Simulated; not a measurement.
# 1T-CrSe₂ monolayer: how its atoms lie

1T-CrSe₂ monolayer; a = 3.430 Å in the plane. Cell and atoms were relaxed with PBE+U with D3(BJ) dispersion.

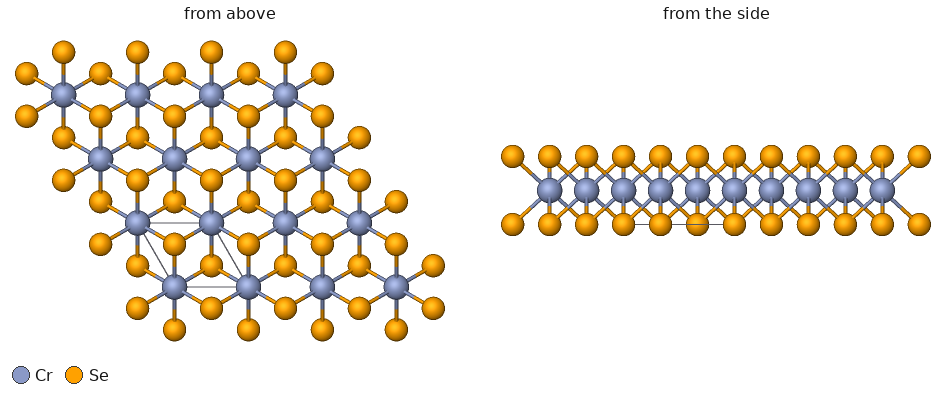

From bottom to top the planes hold Se, Cr, Se, and the layer measures 3.16 Å from the lowest to the highest nuclei. Each Cr has six Se neighbours, 2.53 Å away, at the corners of an octahedron. Seen from above, the upper and lower neighbours of Cr show at different places, turned by about 60°, which tells the octahedron from a prism.

Measured cost: 2 min on 4 threads of Arm Neoverse V2, shared host (cell relaxation, PBE+U-D3(BJ), spin-polarised, CrSe2, 3 atoms, k-mesh 12×12×1, cutoff 420 eV).
